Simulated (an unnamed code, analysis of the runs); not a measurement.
# Scatterers in a linear Ru chain, part 3 of 5

Which defect blocks the current most, and in which spin?

unnamed code; DFT LDA, plane waves, PAW; relaxation of a chain's period (the session's first sound run).

So far. Step 3 (The perfect wire): At the computed energy nearest the Fermi level there are 6 channels a spin, and the thermal average gives 6.00 G₀. Step 4 (Relaxation of the scattering region, 14 atoms, defect …): The largest force component on a free atom ends at 0.014 eV/Å, under the limit of 0.03. The first C ends nearest to C at 1.26 Å and Ru at 1.91 Å.

**5. The open system, 14 atoms, defect CC set into the chain**

This step: DFT LDA, plane waves, PAW; transmission of a junction in a chain (unnamed code).

The cell is now read as a scatterer between two semi-infinite leads, named by two sites one period apart. The scattering states in its self-consistent potential are matched to the leads' states at each energy. One point across is taken, as for a wire in vacuum.

Input file input.yaml:

```yaml
crystal:
  lattice:
    - [7.5, 0.0, 0.0]
    - [0.0, 7.5, 0.0]
    - [0.0, 0.0, 28.434073866]
  atoms:
    - { symbol: Ru, position: [0.5, 0.5, 0.0] }
    - { symbol: Ru, position: [0.5, 0.5, 0.075208105] }
    - { symbol: Ru, position: [0.5, 0.5, 0.150416211] }
    - { symbol: Ru, position: [0.5, 0.5, 0.225624316] }
    - { symbol: Ru, position: [0.5, 0.5, 0.3001605771] }
    - { symbol: Ru, position: [0.5, 0.5, 0.3765414328] }
    - { symbol: Ru, position: [0.5, 0.5, 0.448091435] }
    - { symbol: Ru, position: [0.5, 0.5, 0.6266532697] }
    - { symbol: Ru, position: [0.5, 0.5, 0.6982393951] }
    - { symbol: Ru, position: [0.5, 0.5, 0.774375684] }
    - { symbol: Ru, position: [0.5, 0.5, 0.849583789] }
    - { symbol: Ru, position: [0.5, 0.5, 0.924791895] }
    - { symbol: C, position: [0.5, 0.5, 0.5152754126] }
    - { symbol: C, position: [0.5, 0.5, 0.5594451626] }
kpoints:
  mp_grid: { grid: [1, 1, 5] }
scf:
  occupations: { method: fermi_dirac, width: 0.05 }
hamiltonian:
  xc: lda
output:
  transmission:
    e_range: [-2, 2]
    de: 0.035
    kmesh: [1, 1]
    reduced_basis: true
    leads: [[11, 0]]
  dos: { projected: true, e_range: [-4, 3] }
  write_potential: true
  write_density: true
  volumetric_format: npy
  elf: true
```

Launch:

```console
dft run input.yaml --threads 4 --pin off --max-ram 8192MiB --backend cpu --events-out ev --progress --plain --runs-dir out
```

Numbers of over 12 decimals in the logs are rounded to 6 here.

The log of the run:

```text
[...]
Crystal: 14 atoms, lattice volume = 1599.417 Å³
Basis set: ecut = 420 eV, 31295 PW (Γ)
Bands: 120, of which v1, the nominal top of the filled ones, is band 100 counted from 1 (99 counted from 0)
Symmetry: 8 space group operations
[...]
k-points: 3 of 5 (time reversal used)
[...]
SCF iter   1: F=—  HF=-69524.563562 eV  |F-HF|=—  |Δ(HF+E_count)|=         —  Δρ=1.41e-2  dr2=1.38e1  ethr=1.77e-3  ⟨swp⟩=6.3  Hψ=1415  notcnv=0
[...]
SCF iter  13: F=-69524.242848 eV  HF=-69524.242848 eV  |F-HF|=7.04e-8  |Δ(HF+E_count)|=   2.73e-8  Δρ=1.64e-6  dr2=8.98e-8  ethr=5.00e-11  ⟨swp⟩=10.0  Hψ=934  notcnv=0
SCF 1 converged in 13 iterations: F = -69524.242848 eV  dr2 = 8.98e-8
[...]
transmission: 36 of 216 steps passed
transmission: 72 of 216 steps passed
[...]
transmission: 216 of 216 steps passed
SCF converged after 13 iterations
Free energy (F): -69524.242848 eV
[...]
Internal energy: -69523.857315 eV  (E = F + TS)
E sigma→0 (E₀):  -69524.050081 eV
Entropy (-TS):   -0.385532 eV (-27.538 meV/atom)
Fermi energy:    -2.298325 eV
[...]
--- Band table (eV) ---
  k-point 0: bands = [... 96 lower, -2.4651, -2.4628, -2.2970, -2.2955, -2.2468, -2.1971, -2.1717, -2.1704, ... 16 higher]
  k-point 1: bands = [... 96 lower, -2.4643, -2.4621, -2.2977, -2.2961, -2.2870, -2.1747, -2.1713, -2.1700, ... 16 higher]
  k-point 2: bands = [... 96 lower, -2.4631, -2.4610, -2.3265, -2.2988, -2.2972, -2.2851, -2.2851, -2.1706, ... 16 higher]
--- Transmission ---
  basis      : 497 plane waves across, 36 finite elements along
  points     : 1, standing for a mesh of 1 x 1
[...]
crystal 0  : Ru1, at the sites [11, 0], period 2.1385 Å, over 14.97 Å; its Hamiltonian steps by up to 14.5 meV
[...]
filled         : 20.4 meV over the level at which it is neutral
    channels       : 6.000000e0 a spin
[...]
junction   : crystal 0 to crystal 0, 0.37 to 26.67 Å
    transmission   : 1.343643e0 a spin
    error estimate : 3.961829e-4 a spin from the reduction of the transverse basis, at the most 1.156392e-3 at -1.475000 eV
    conductance    : 1.8520e14 S/m² at 300 K (1.8522e14 on every other energy)
    error estimate : 0.0 % from the energy spacing and 0.0 % from band edges of the leads and from resonances (wavevectors taken as independent; lower de), 0.0 % from the reduction of the transverse basis, 0.6 % from the steps of its leads' Hamiltonians or their offsets (lay more layers), 0.5 % from the distance to neutral
    resistance     : 4.1897e-3 Ω µm² beyond half of each lead's own
```

Wall time 47 s (4 threads of Arm Neoverse V2, shared host); peak memory 2.5 GiB.

This step gave:

```yaml
energy_at_zero_smearing: -69524.0501 eV
transmission_at_the_energy_nearest_the_fermi_level_one_spin: 1.344
step_of_the_lead_s_hamiltonian: 14.5 meV
conductance_of_the_junction: 1.345 G₀
```

Transmission, one spin against energy, zero at the Fermi level:

| energy (eV) | transmission, one spin |
| --- | --- |
| -2.000 | 1.64 |
| -1.510 | 0.913 |
| -0.985 | 0.943 |
| -0.495 | 1.14 |
| -0.005 | 1.34 |
| 0.485 | 1.43 |
| 1.010 | 1.48 |
| 1.500 | 1.52 |

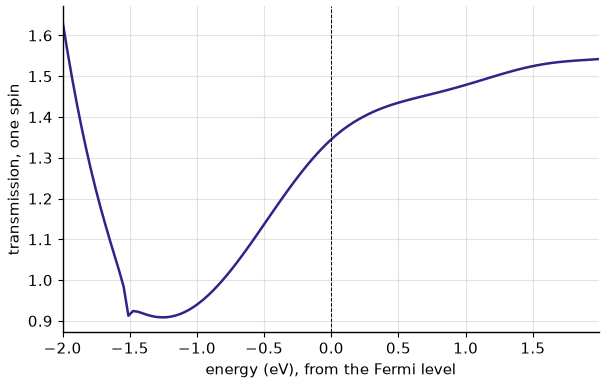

Transmission, one spin, plotted against energy.

Open channels of the lead, one spin against energy, zero at the Fermi level:

| energy (eV) | open channels of the lead, one spin |
| --- | --- |
| -2.000 | 3 |
| -1.510 | 5 |
| -0.985 | 6 |
| -0.495 | 6 |
| -0.005 | 6 |
| 0.485 | 4 |
| 1.010 | 4 |
| 1.500 | 4 |

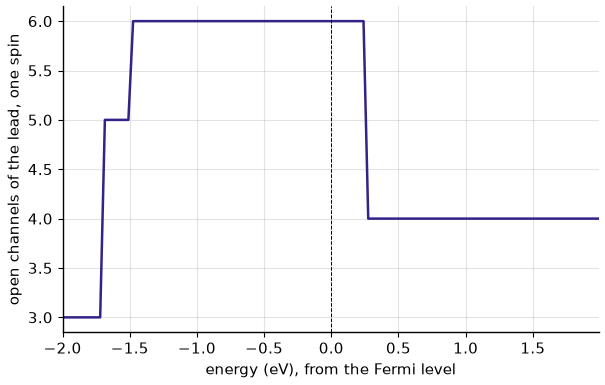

Open channels of the lead, one spin against energy.

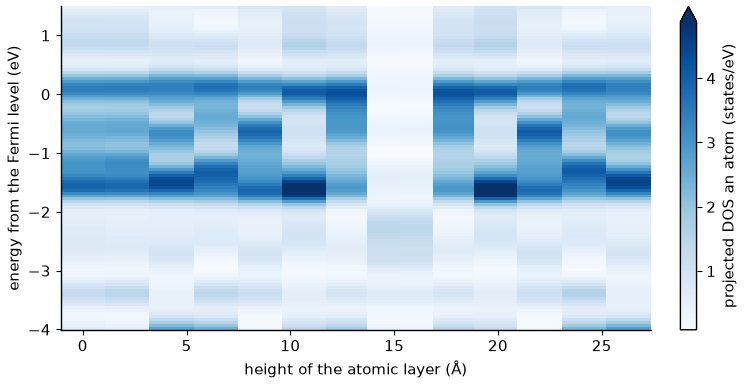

Projected DOS an atom over height of the atomic layer and energy from the Fermi level. Layers: Ru Ru Ru Ru Ru Ru Ru C C Ru Ru Ru Ru Ru (hydrogen named only where alone); broadened by a Gaussian of 0.15 eV, since few k-points sample the long cell.

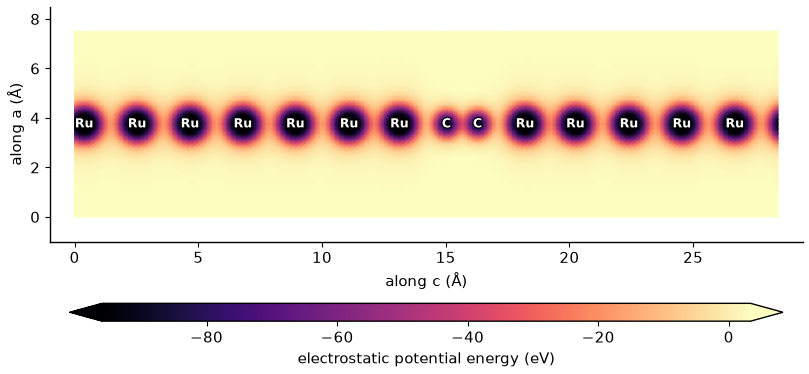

Electrostatic potential energy in the ca plane at fractional y = 0.500, with atoms of Ru and C within 0.2 Å of it. With pseudopotentials it is smooth inside the atoms' cores, unlike the true potential.

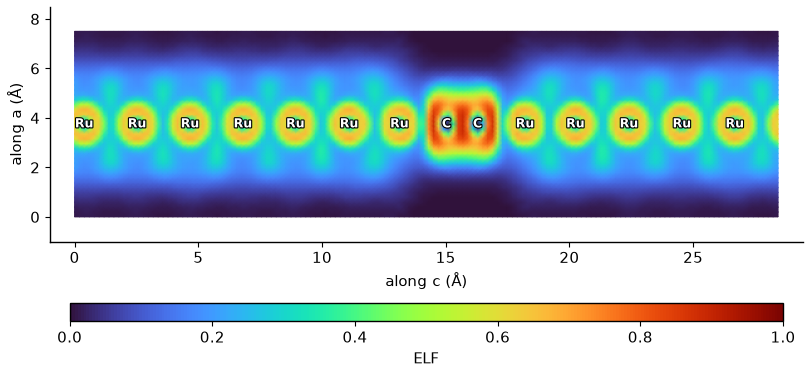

ELF in the ca plane at fractional y = 0.500, with atoms of Ru and C within 0.2 Å of it. It is the smooth field of the valence electrons, not physical close to the nuclei.

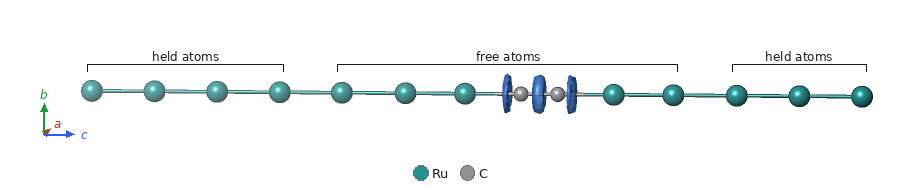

Surface of ELF = 0.81.

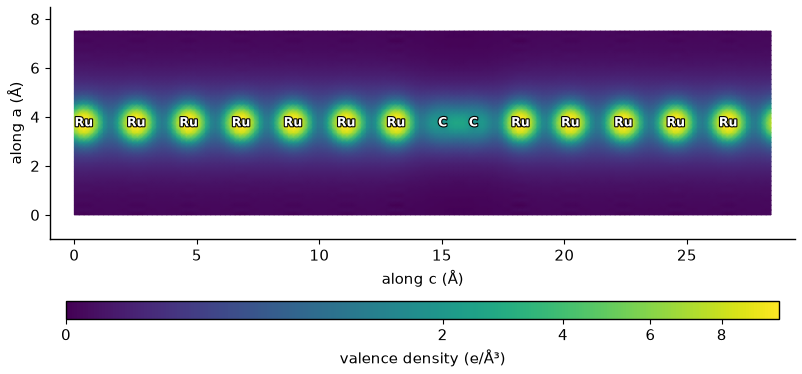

Valence density in the ca plane at fractional y = 0.500, with atoms of Ru and C within 0.2 Å of it. It is the smooth field of the valence electrons, not physical close to the nuclei. The colour scale is stretched toward low values.

By hand: the program gives 1.8520 × 10^14 S/m² over the cell's cross-section of 56.25 Å² = 5.625 × 10^-19 m², so one cell conducts 1.042 × 10^-4 S. Divided by G0 = 2e²/h = 7.748 × 10^-5 S this is 1.34 G0, a resistance of 9.60 kΩ.

The conductance is 1.34 G₀, with 6 channels a spin open in the lead. The lead's Hamiltonian steps by 14.5 meV, which the program lets pass, though it counts in the error estimate.

**6. Conductance and thermopower from T(E), 14 atoms**

This step: Landauer integrals over the computed T(E), interpolated linearly between its energies (analysis of the runs above).

Conductance and thermopower are moments of T(E) over the thermal window; sliding the window along E stands for a gate that leaves T(E) rigid.

Numbers from this step:

```yaml
conductance_at_300_k_interpolated_from_t_e: 1.344 G₀
thermopower_at_300_k: -1.638 μV/K
lorenz_number_over_l0: 0.9977
```

T(E) held rigid; rough near sharp steps of T(E). Table of conductance at 300 K by shift of the leads' level:

| shift of the leads' level (eV) | conductance at 300 K (G₀) |
| --- | --- |
| -1.50 | 0.940 |
| -1.25 | 0.910 |
| -1.00 | 0.941 |
| -0.75 | 1.02 |
| -0.50 | 1.14 |
| -0.25 | 1.25 |
| 0.00 | 1.34 |
| 0.25 | 1.40 |
| 0.50 | 1.43 |
| 0.75 | 1.46 |
| 1.00 | 1.48 |
| 1.25 | 1.50 |
| 1.50 | 1.52 |

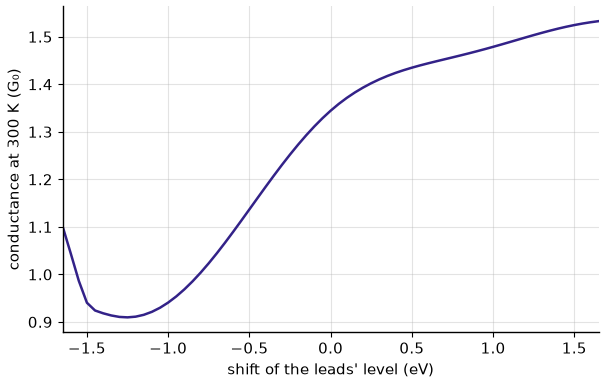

Conductance at 300 K against shift of the leads' level.

T(E) held rigid; rough near sharp steps of T(E). The thermopower at 300 K by shift of the leads' level:

| shift of the leads' level (eV) | thermopower at 300 K (μV/K) |
| --- | --- |
| -1.50 | 4.78 |
| -1.25 | -0.0445 |
| -1.00 | -1.85 |
| -0.75 | -2.93 |
| -0.50 | -3.07 |
| -0.25 | -2.50 |
| 0.00 | -1.64 |
| 0.25 | -0.900 |
| 0.50 | -0.506 |
| 0.75 | -0.417 |
| 1.00 | -0.474 |
| 1.25 | -0.472 |
| 1.50 | -0.324 |

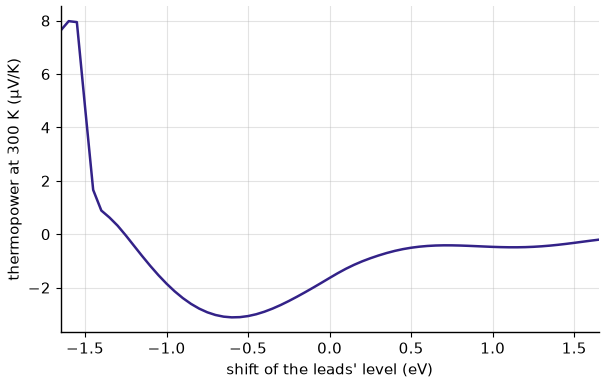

Thermopower at 300 K against shift of the leads' level.

The two levels move by half the bias each and T(E) is held rigid. Table of current from the zero-bias T(E) by bias:

| bias (V) | current from the zero-bias T(E) (μA) |
| --- | --- |
| 0.000 | 0 |
| 0.100 | 10.4 |
| 0.200 | 20.8 |
| 0.300 | 31.2 |
| 0.400 | 41.5 |
| 0.500 | 51.9 |
| 0.600 | 62.1 |
| 0.700 | 72.3 |
| 0.800 | 82.4 |
| 0.900 | 92.5 |
| 1.000 | 103 |
| 1.100 | 112 |
| 1.200 | 122 |
| 1.300 | 132 |
| 1.400 | 142 |
| 1.500 | 151 |
| 1.600 | 161 |
| 1.700 | 171 |
| 1.800 | 180 |
| 1.900 | 189 |
| 2.000 | 199 |

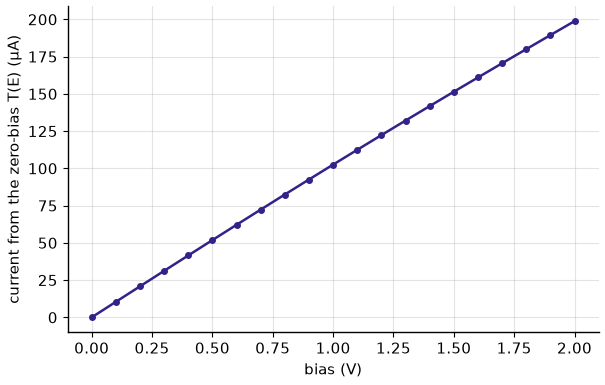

Current from the zero-bias T(E) against bias.

By hand, Mott's formula: S = −(π²k²T/3e) d ln T/dE, and π²k²T/3e = 7.33 μV/K × eV at 300 K. The computed T is 1.32 at -0.075 eV and 1.36 at +0.065 eV, so d ln T/dE ≈ 0.226 per eV and S ≈ -1.66 μV/K, against -1.64 from the integrals.

The thermopower is -1.64 μV/K. The Lorenz ratio is 1.00, where the Wiedemann-Franz law gives 1. Moving the level by up to 0.1 eV either way gives -2.0 to -1.3 μV/K.

(Part 3 of 5 ends here.)

[Logs are printed without paths, hosts, clocks, repeated set-up lines and the standing remarks that a program may print on its own settings, such as how far it seeks lower states.]

[Hosts, paths, dates, database ids (printed as entryN), source tags and the programs' standing remarks are cut or masked in the printed files.]
